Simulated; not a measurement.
**Geometry relaxation, with input and output: CsSb3Si2 (part 1 of 2)**

- system: CsSb3Si2 (Cmmm, 6 atoms in the cell)
- method: DFT, PBEsol, plane waves, PAW, no spin polarisation

The structure was built on a prototype by a generator; it need not be a known phase.

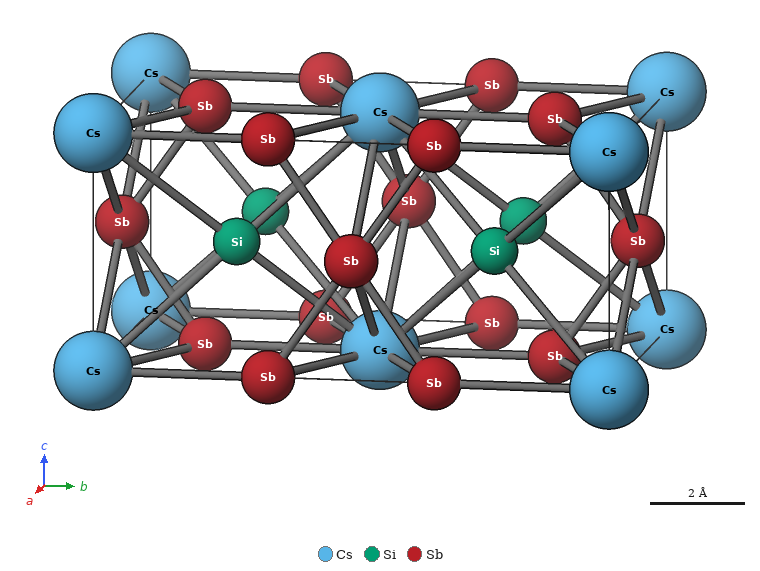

The starting structure (ball-and-stick view of the cell 2 times as large as that of the calculation, set on its symmetry axes, seen slightly off an axis).

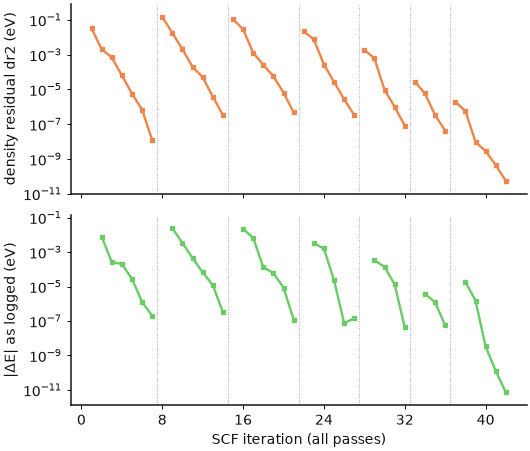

Convergence of the self-consistent field: density residual dr2 and size of the energy change against the SCF iteration. The dotted lines part the SCF passes of the relaxation: geometry steps, rejected trials and re-solves on a re-selected basis. The 7 passes take 4 to 7 iterations each, 42 in all.

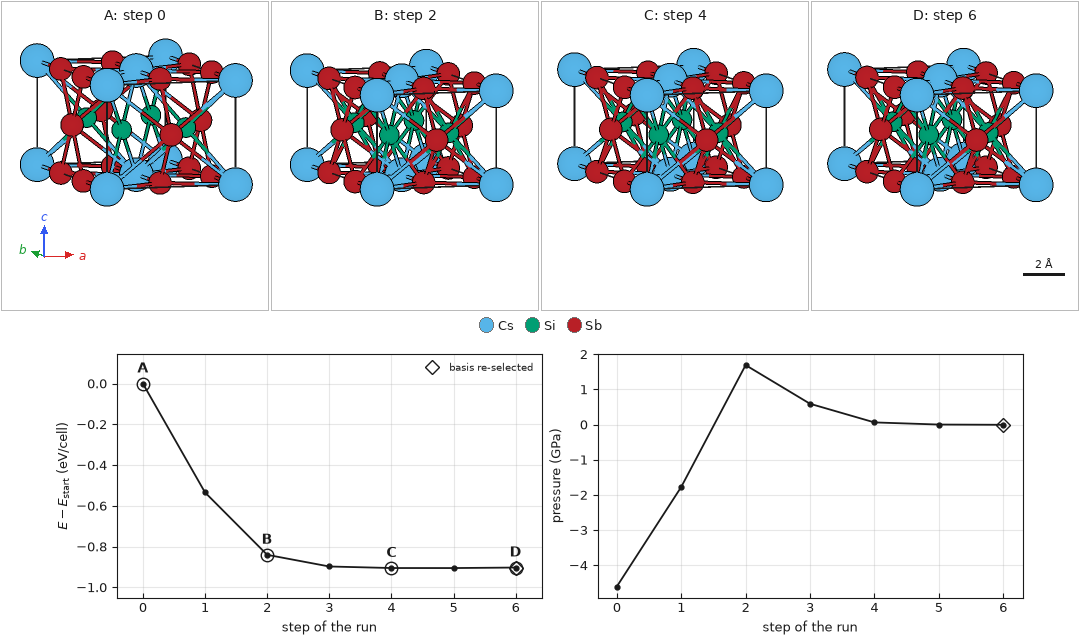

Frames of the relaxation (ball-and-stick view of the cell 2 times as large as that of the calculation, set on its symmetry axes, seen slightly off an axis) above the curves, on which the letters mark them (the first geometry is step 0 here and step 1 in the log).

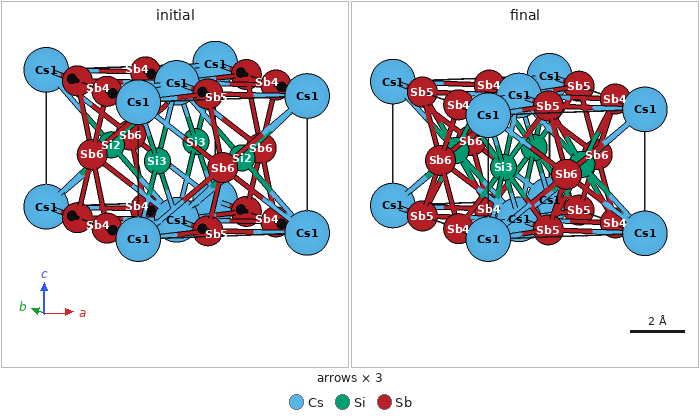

Before (left) and after (right) the relaxation, at one scale (ball-and-stick view of the cell 2 times as large as that of the calculation, set on its symmetry axes, seen slightly off an axis). The black arrows give the displacements (without the part carried along by the change of the cell), magnified 3 times. After 5 geometry steps the energy has fallen by 0.905 eV per cell of the calculation. The largest force component goes from 0.37 to 0.00097 eV/Å. The pressure goes from −4.60 to 0.00 GPa. The largest moves relative to the cell, 0.34 Å, are those of Sb4 and Sb5. Si and Cs stay in place. The drawn cell changes as follows: a 6.659 → 6.175 Å (−7.3 %), b 11.183 → 11.594 Å (+3.7 %), c 5.166 → 4.677 Å (−9.5 %); the volume changes by −13.0 %. Among the contacts that change: Si2–Sb4 3.230 → 2.887 Å, Cs1–Sb6 4.214 → 3.873 Å, Cs1–Sb4 3.790 → 3.593 Å, Cs1–Si2 4.154 → 4.032 Å. Among the angles that change: Sb6–Sb5–Sb6 110.2° → 93.4°, Cs1–Sb5–Cs1 123.2° → 109.0°, Cs1–Sb5–Sb6 124.9° → 133.3°. The space group stays Cmmm (No. 65). A last SCF at the same geometry on a re-selected plane-wave basis shifts the energy by +2.5 meV per cell of the calculation. (Atoms are counted from 1 in the order of the input.)

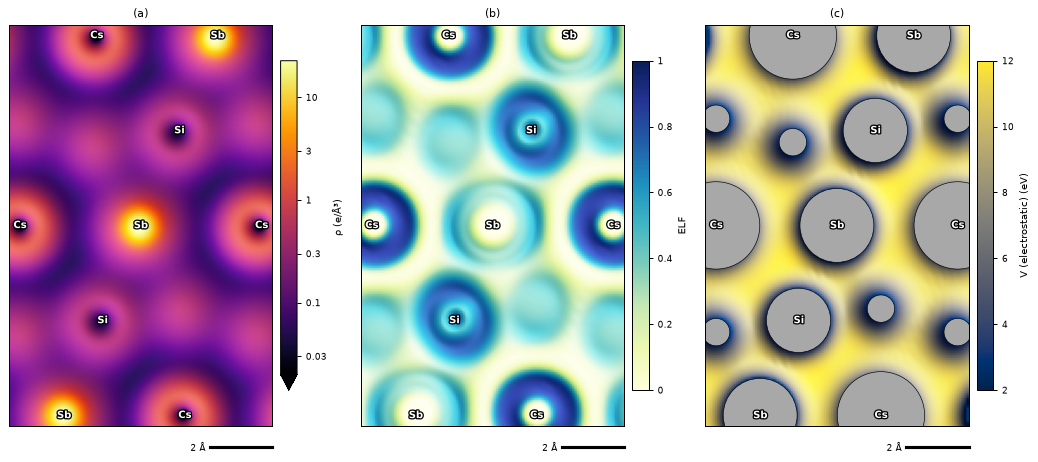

(a) valence electron density; (b) ELF; (c) electrostatic potential energy of an electron on the (111) plane of the conventional cell. Grey discs, where drawn, cover atomic cores. The section cuts through Cs, Si and Sb sites. Cs–Si (4.03 Å): ρ at the midpoint is about 0.05 e/Å³; the ELF is about 0.05 at the midpoint, which marks a largely ionic contact. Cs–Sb (3.87 Å): the density is about 0.07 e/Å³ at the midpoint; the ELF peaks at about 0.60 in the valence shell of Sb, 1.4 Å from its nucleus, and drops to about 0.05 between the two atoms (a largely ionic contact). Away from the nuclei the density in this plane falls to 0.05 e/Å³ at its lowest. The strong features right at Cs lie inside the PAW spheres (semicore, d or f shells) and say nothing about bonding. Outside the cores the potential energy rises away from the atoms and is highest about 1.9 Å from the nearest atoms; outside the discs it spans about 10 eV, and its zero is arbitrary. Core electrons are frozen (PAW), so the fields are smoothed inside the atomic spheres.

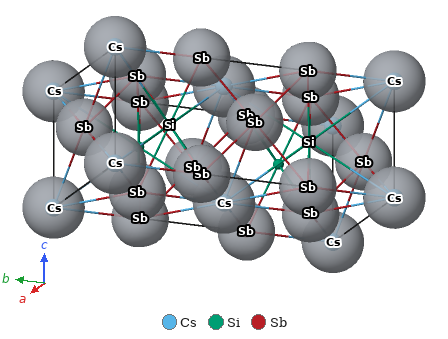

Isosurface of the valence pseudo-density at 0.4 e/Å³ (grey), seen at an oblique angle. Sticks mark near contacts. The outline is the cell set on symmetry axes. At this value the density breaks into separate islands; it holds about 65 % of the electrons treated as valence (semicore included). It is pinched off along the Si–Sb (2.89 Å), Sb–Sb (3.21 Å), Cs–Sb (3.59 Å) and Cs–Si (4.03 Å) contacts. On the grid the lowest density along these lines, outside the cores, is 0.27 e/Å³ (Si–Sb, 2.89 Å), 0.2 e/Å³ (Sb–Sb, 3.21 Å), 0.1 e/Å³ (Cs–Sb, 3.59 Å) and 0.05 e/Å³ (Cs–Si, 4.03 Å).

These pictures come from the run below.

**The input**
```yaml
crystal:
  lattice:
    - [3.32942563, -5.59146464, 0.0]
    - [3.32942563, 5.59146464, 0.0]
    - [0.0, 0.0, 5.16616614]
  atoms:
    - { symbol: Cs, position: [0.0, 0.0, 0.0] }
    - { symbol: Si, position: [0.5, 0.0, 0.5] }
    - { symbol: Si, position: [0.0, 0.5, 0.5] }
    - { symbol: Sb, position: [0.6610917, 0.3389083, 0.0] }
    - { symbol: Sb, position: [0.3389083, 0.6610917, 0.0] }
    - { symbol: Sb, position: [0.5, 0.5, 0.5] }
kpoints:
  mp_grid: { grid: [4, 4, 4] }
hamiltonian:
  xc: pbesol
scf:
  occupations: { method: fermi_dirac, width: 0.03 }
relax:
  f_tol: 0.01
  cell: {}
  max_steps: 120
output:
  write_density: true
  write_potential: true
  elf: true
  volumetric_format: npy
```

Launched with:
```bash
dft run input.yaml --threads 2 --pin off --max-ram 2211MiB --backend cpu --events-out ev --progress --plain --runs-dir out
```

**Log**
```
Engine: dft, aarch64-unknown-linux-gnu
Pseudopotentials: kind: paw
Pseudopotential: Cs, paw, valence charge 9, recommended cutoff 420 eV (normal), Cs.paw
Pseudopotential: Si, paw, valence charge 4, recommended cutoff 420 eV (normal), Si.paw
Pseudopotential: Sb, paw, valence charge 15, recommended cutoff 420 eV (normal), Sb.paw
Functional definition: PBEsol
  exchange = pbesol_x
  correlation = pbesol_c
Crystal: 6 atoms, lattice volume = 192.350 Å³
Basis set: ecut = 420 eV, 3741 PW (Γ), exchange–correlation on 90×90×72 points (8 copies of the dense FFT grid, shifted against one another)
Bands: 38, of which v1, the nominal top of the filled ones, is band 31 counted from 1 (30 counted from 0)
Symmetry: 8 space group operations
Space group: Cmmm (ITA 65), of the structure as read, at distance tolerance 5.8e-5 Å
k-points: 21 of 64
Non-local potential: Cs, projectors of the file, l = 0: 3, l = 1: 2, l = 2: 2, l = 3: 2
Non-local potential: Si, projectors of the file, l = 0: 2, l = 1: 2, l = 2: 2
Non-local potential: Sb, projectors of the file, l = 0: 2, l = 1: 2, l = 2: 2, l = 3: 2
PAW form: soft (Blöchl's): semilocal exchange-correlation on the pseudo side does not see the compensation charge
PAW frozen core: Cs, regenerated for the run's functional, and the local potential with it (the file was generated under x = pbe(κ = 0.804, μ = 0.2195149727645171), c = pbe(β = 0.06672455060314922))
PAW frozen core: Si, regenerated for the run's functional, and the local potential with it (the file was generated under x = pbe(κ = 0.804, μ = 0.2195149727645171), c = pbe(β = 0.06672455060314922))
PAW frozen core: Sb, regenerated for the run's functional, and the local potential with it (the file was generated under x = pbe(κ = 0.804, μ = 0.2195149727645171), c = pbe(β = 0.06672455060314922))
PAW one-centre angular grid: Cs, 194 points (default); XC on 64 Gauss nodes
PAW one-centre angular grid: Si, 110 points (default); XC on 64 Gauss nodes
PAW one-centre angular grid: Sb, 590 points (default); XC on 64 Gauss nodes
Initial density: superposition of atomic densities (neutral atoms: chi_scale 0, normalization atom), corrected by the library's trained network
Initial wavefunctions: pseudopotential atomic-orbital guess
Functional: x = pbesol(κ = 0.804, μ = 0.12345679012345678), c = pbesol(β = 0.046)
SCF iter   1: F=—  HF=-26050.650595 eV  |F-HF|=—  |Δ(HF+E_count)|=         —  Δρ=2.83e-3  dr2=3.32e-2  ethr=1.77e-3  ⟨swp⟩=8.6  Hψ=3692  notcnv=0  defer=3
preconditioner: auto → LDOS  [metal: Δε(μ)=0.018 eV  Ē_g=7.269 eV  σ=0.030 eV  W_gap=0.15  n_scr=36 (ndim 8)  ℏωp=14.7 eV  f_vac=0.013  D(μ)=4.89/eV (n_scr^D=26)  β→1.0]
SCF iter   2: F=—  HF=-26050.642650 eV  |F-HF|=—  |Δ(HF+E_count)|=   7.95e-3  Δρ=8.07e-4  dr2=2.03e-3  ethr=5.35e-5  ⟨swp⟩=3.4  Hψ=1614  notcnv=0  defer=23
SCF iter   3: F=—  HF=-26050.642386 eV  |F-HF|=—  |Δ(HF+E_count)|=   2.64e-4  Δρ=4.59e-4  dr2=7.01e-4  ethr=3.27e-6  ⟨swp⟩=2.0  Hψ=1428  notcnv=0  defer=23
SCF iter   4: F=—  HF=-26050.642183 eV  |F-HF|=—  |Δ(HF+E_count)|=   2.03e-4  Δρ=1.48e-4  dr2=6.43e-5  ethr=1.13e-6  ⟨swp⟩=2.0  Hψ=1417  notcnv=0  defer=23
SCF iter   5: F=—  HF=-26050.642154 eV  |F-HF|=—  |Δ(HF+E_count)|=   2.84e-5  Δρ=4.41e-5  dr2=5.84e-6  ethr=1.04e-7  ⟨swp⟩=2.0  Hψ=1429  notcnv=0  defer=23
SCF iter   6: F=—  HF=-26050.642153 eV  |F-HF|=—  |Δ(HF+E_count)|=   1.29e-6  Δρ=1.53e-5  dr2=7.00e-7  ethr=9.41e-9  ⟨swp⟩=2.0  Hψ=1435  notcnv=0  defer=23
SCF iter   7: F=-26050.642153 eV  HF=-26050.642153 eV  |F-HF|=2.51e-9  |Δ(HF+E_count)|=   2.03e-7  Δρ=2.63e-6  dr2=1.23e-8  ethr=1.61e-10  ⟨swp⟩=9.6  Hψ=5493  notcnv=0
SCF 1 converged in 7 iterations: F = -26050.642153 eV  dr2 = 1.23e-8
  greatest PAW one-centre occupation: 0.996 electrons in one spin orbital (limit 2), on the Sb atom at site 5 (counted from 0), in its partial waves of l = 2
relax step   1: F+E_penalty+E_count = -26050.64215285 eV  Δ(F+E_penalty+E_count) = +0.000e0 eV  max|allowed force component| = 3.659e-1 eV/Å  Δτ_max = 0.0000 Å  P = -4.602 GPa  Ω = 192.350 Å³  (7 SCF iters, dr2 threshold 1.00e-7 eV, accepted)
Crystal: 6 atoms, lattice volume = 173.586 Å³
Basis set: ecut = 420 eV, 3441 PW (Γ), exchange–correlation on 90×90×72 points (8 copies of the dense FFT grid, shifted against one another)
Initial density: handed on by an earlier stage of this run
Initial wavefunctions: those handed on with the density
iter 1 solved again at ethr=2.34e-4 eV; its pass at ethr=3.10e-3 eV (dr2=1.45e-1 eV) is discarded
SCF iter   1: F=—  HF=-26051.204339 eV  |F-HF|=—  |Δ(HF+E_count)|=         —  Δρ=5.24e-3  dr2=1.50e-1  ethr=2.34e-4  ⟨swp⟩=1.5  Hψ=4191  notcnv=0
preconditioner: auto → Kerker (q_TF=auto, 2.298 Å⁻¹)  [metal: Δε(μ)=0.018 eV  Ē_g=7.608 eV  σ=0.030 eV  W_gap=0.15  n_scr=32 (ndim 8)  ℏωp=15.4 eV  f_vac=0.006  D(μ)=5.69/eV (n_scr^D=44)]
SCF iter   2: F=—  HF=-26051.180090 eV  |F-HF|=—  |Δ(HF+E_count)|=   2.42e-2  Δρ=2.19e-3  dr2=1.77e-2  ethr=2.34e-4  ⟨swp⟩=2.2  Hψ=944  notcnv=0
SCF iter   3: F=—  HF=-26051.176768 eV  |F-HF|=—  |Δ(HF+E_count)|=   3.32e-3  Δρ=7.91e-4  dr2=2.05e-3  ethr=2.85e-5  ⟨swp⟩=2.0  Hψ=927  notcnv=0
SCF iter   4: F=—  HF=-26051.176316 eV  |F-HF|=—  |Δ(HF+E_count)|=   4.52e-4  Δρ=1.75e-4  dr2=1.99e-4  ethr=3.30e-6  ⟨swp⟩=2.0  Hψ=1054  notcnv=0
SCF iter   5: F=—  HF=-26051.176250 eV  |F-HF|=—  |Δ(HF+E_count)|=   6.61e-5  Δρ=8.49e-5  dr2=5.10e-5  ethr=3.22e-7  ⟨swp⟩=2.6  Hψ=1303  notcnv=0
SCF iter   6: F=—  HF=-26051.176238 eV  |F-HF|=—  |Δ(HF+E_count)|=   1.22e-5  Δρ=2.95e-5  dr2=3.86e-6  ethr=8.23e-8  ⟨swp⟩=2.0  Hψ=1066  notcnv=0
SCF iter   7: F=-26051.176238 eV  HF=-26051.176238 eV  |F-HF|=1.41e-7  |Δ(HF+E_count)|=   3.33e-7  Δρ=1.10e-5  dr2=3.36e-7  ethr=9.68e-10  ⟨swp⟩=10.0  Hψ=5694  notcnv=0
SCF 2 converged in 7 iterations: F = -26051.176238 eV  dr2 = 3.36e-7
relax step   2: F+E_penalty+E_count = -26051.17623824 eV  Δ(F+E_penalty+E_count) = -5.341e-1 eV  max|allowed force component| = 5.649e-1 eV/Å  Δτ_max = 0.0825 Å  P = -1.772 GPa  Ω = 173.586 Å³  energy of the carried Pulay correction = +2.462e-3 eV  (7 SCF iters, dr2 threshold 6.00e-7 eV, accepted)
Crystal: 6 atoms, lattice volume = 161.186 Å³
Basis set: ecut = 420 eV, 3139 PW (Γ), exchange–correlation on 90×90×72 points (8 copies of the dense FFT grid, shifted against one another)
iter 1 solved again at ethr=1.79e-4 eV; its pass at ethr=3.10e-3 eV (dr2=1.11e-1 eV) is discarded
SCF iter   1: F=—  HF=-26051.511674 eV  |F-HF|=—  |Δ(HF+E_count)|=         —  Δρ=5.72e-3  dr2=1.11e-1  ethr=1.79e-4  ⟨swp⟩=2.0  Hψ=4692  notcnv=0
preconditioner: auto → Kerker (q_TF=auto, 2.327 Å⁻¹)  [metal: Δε(μ)=0.052 eV  Ē_g=7.885 eV  σ=0.030 eV  W_gap=0.41  n_scr=32 (ndim 8)  ℏωp=16.0 eV  f_vac=0.003  D(μ)=2.71/eV (n_scr^D=8)]
SCF iter   2: F=—  HF=-26051.489153 eV  |F-HF|=—  |Δ(HF+E_count)|=   2.25e-2  Δρ=3.05e-3  dr2=2.90e-2  ethr=1.79e-4  ⟨swp⟩=2.1  Hψ=953  notcnv=0
SCF iter   3: F=—  HF=-26051.482609 eV  |F-HF|=—  |Δ(HF+E_count)|=   6.54e-3  Δρ=6.21e-4  dr2=1.30e-3  ethr=4.68e-5  ⟨swp⟩=2.3  Hψ=1151  notcnv=0
SCF iter   4: F=—  HF=-26051.482477 eV  |F-HF|=—  |Δ(HF+E_count)|=   1.33e-4  Δρ=2.18e-4  dr2=2.56e-4  ethr=2.09e-6  ⟨swp⟩=2.1  Hψ=1111  notcnv=0
SCF iter   5: F=—  HF=-26051.482416 eV  |F-HF|=—  |Δ(HF+E_count)|=   6.03e-5  Δρ=9.54e-5  dr2=5.75e-5  ethr=4.13e-7  ⟨swp⟩=2.6  Hψ=1391  notcnv=0
SCF iter   6: F=—  HF=-26051.482408 eV  |F-HF|=—  |Δ(HF+E_count)|=   8.76e-6  Δρ=3.93e-5  dr2=6.64e-6  ethr=9.27e-8  ⟨swp⟩=2.0  Hψ=1042  notcnv=0
SCF iter   7: F=-26051.482408 eV  HF=-26051.482408 eV  |F-HF|=2.83e-8  |Δ(HF+E_count)|=   1.21e-7  Δρ=1.30e-5  dr2=4.85e-7  ethr=9.68e-10  ⟨swp⟩=8.1  Hψ=5800  notcnv=0
SCF 3 converged in 7 iterations: F = -26051.482408 eV  dr2 = 4.85e-7
  greatest PAW one-centre occupation: 0.997 electrons in one spin orbital (limit 2), on the Sb atom at site 5 (counted from 0), in its partial waves of l = 2
relax step   3: F+E_penalty+E_count = -26051.48240772 eV  Δ(F+E_penalty+E_count) = -3.062e-1 eV  max|allowed force component| = 1.471e-1 eV/Å  Δτ_max = 0.1930 Å  P = +1.692 GPa  Ω = 161.186 Å³  energy of the carried Pulay correction = +4.233e-3 eV  (7 SCF iters, dr2 threshold 6.00e-7 eV, accepted)
Crystal: 6 atoms, lattice volume = 165.705 Å³
Basis set: ecut = 420 eV, 3223 PW (Γ), exchange–correlation on 90×90×72 points (8 copies of the dense FFT grid, shifted against one another)
iter 1 solved again at ethr=3.37e-5 eV; its pass at ethr=3.10e-3 eV (dr2=2.09e-2 eV) is discarded
```

Cost: the PBEsol relaxation behind this (6 atoms in its input) took 37 s of wall time on 2 threads of Arm Neoverse V1, with a peak memory of 0.55 GiB. The host was shared, so the time is rough. The program was a development build.
